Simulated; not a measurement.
# Errors in the atomisation enthalpy at 298 K

10 molecules with two or more fluorines; the atomisation enthalpy at 298 K in kJ/mol, computed less measured. Shapes, held fixed at every level: PBE0-D4/def2-TZVP. Flexible molecules stand in one conformer, not always the lowest. Thermal terms are harmonic and unscaled (PBE0-D4/def2-TZVP); the spin-orbit lowering of the free atoms is taken from their spectra. Programs: an electronic-structure code. Measured values: Active Thermochemical Tables, CRC Handbook of Chemistry and Physics, NIST-JANAF tables.

Levels: A = r2SCAN0-D4/def2-TZVPP; B = MP2/def2-TZVPP; C = CCSD/def2-TZVPP.

| molecule | from tabulated heats | A | B | C |
| --- | --- | --- | --- | --- |
| SF2 (sulfur difluoride) | 732 | -65 | -1 | -89 |
| SOF2 (thionyl fluoride) | 1229 | -37 | +73 | -96 |
| CClF3 (SMILES FC(F)(F)Cl) | 1787 | -56 | +50 | -118 |
| SiH2F2 (SMILES F[SiH2]F) | 1836 | -69 | -11 | -85 |
| C2ClF3 (chlorotrifluoroethylene) | 2299 | -66 | +54 | -160 |
| C2F3N (cyanotrifluoromethane) | 2640 | -112 | +66 | -177 |
| C2Br2F4 (SMILES FC(F)(Br)C(F)(F)Br) | 2764 | -66 | +98 | -178 |
| C2H4F2 (1,1-difluoroethane) | 2965 | -48 | -6 | -117 |
| Si(CH3)F3 (methyltrifluorosilane) | 3292 | -28 | +62 | -88 |
| C3H4F4O (2,2,3,3-tetrafluoro-1-propanol) | 4651 | -102 | +49 | -222 |

Q: Which level does best on this set, which worst, and which err to one side?

A: 
| level | kind | mean error | mean absolute error | worst case |
| --- | --- | --- | --- | --- |
| r2SCAN0-D4/def2-TZVPP | global hybrid | -64.9 | 64.9 | C2F3N |
| MP2/def2-TZVPP | perturbation theory | +43.4 | 47.0 | C2Br2F4 |
| CCSD/def2-TZVPP | coupled cluster or CI | -133.0 | 133.0 | C3H4F4O |

On this set MP2/def2-TZVPP has the smallest mean absolute error and CCSD/def2-TZVPP the largest. r2SCAN0-D4/def2-TZVPP is too low in 10 of 10; MP2/def2-TZVPP is too high in 7 of 10; CCSD/def2-TZVPP is too low in 10 of 10. The heats of SF2, C2ClF3, C2F3N, C3H4F4O come from older tables and can be uncertain by 10 kJ/mol or more. The molecules' own spin-orbit binding is left out, so errors for heavy halides read too negative. The tabulated values of SOF2, SiH2F2, C2Br2F4, Si(CH3)F3 are in doubt (older tables, estimates, or at odds with other calculations) and kept here. Over the 6 molecules whose values aren't doubted the mean absolute errors are A 74.8; B 37.7; C 147.2. Correlated wave functions converge slowly with the basis. CCSD also lacks the triples, which bind further. Relativity is left out for Br. Outer-core shells of Br are correlated in most correlated rows, in sets that cover them unevenly. The set is small.

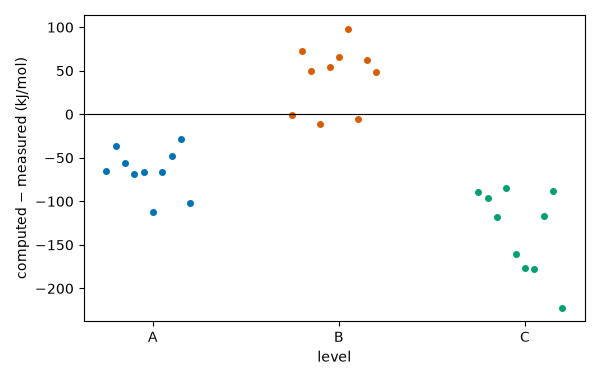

Errors of each level, one point a molecule.

Run times: 30 timed runs behind this (inputs of 3 to 12 atoms) took 0.75 s to 2.3 min of wall time each (median 7.5 s), on 1 to 4 threads of various AMD EPYC, Arm Neoverse and Intel Xeon processors (where recorded), plus one NVIDIA H100 GPU for 6 of the runs. Among them: r2SCAN0-D4/def2-TZVPP single point (10 runs), 0.75 to 4 s each on 2 to 4 threads, plus one NVIDIA H100 GPU for 2 of the runs; PBE0-D4/def2-TZVP vibrational analysis (9 runs), 2.9 s to 2 min each on 2 to 4 threads, plus one NVIDIA H100 GPU for 2 of the runs. Launch command of the longest: `dft run in.yaml --threads 1 --pin off --max-ram 2610MiB --events-out events.jsonl --progress --plain --runs-dir runs`. This isn't a like-for-like benchmark. Some hosts and some GPUs were shared, so the times are rough. The program was a development build.
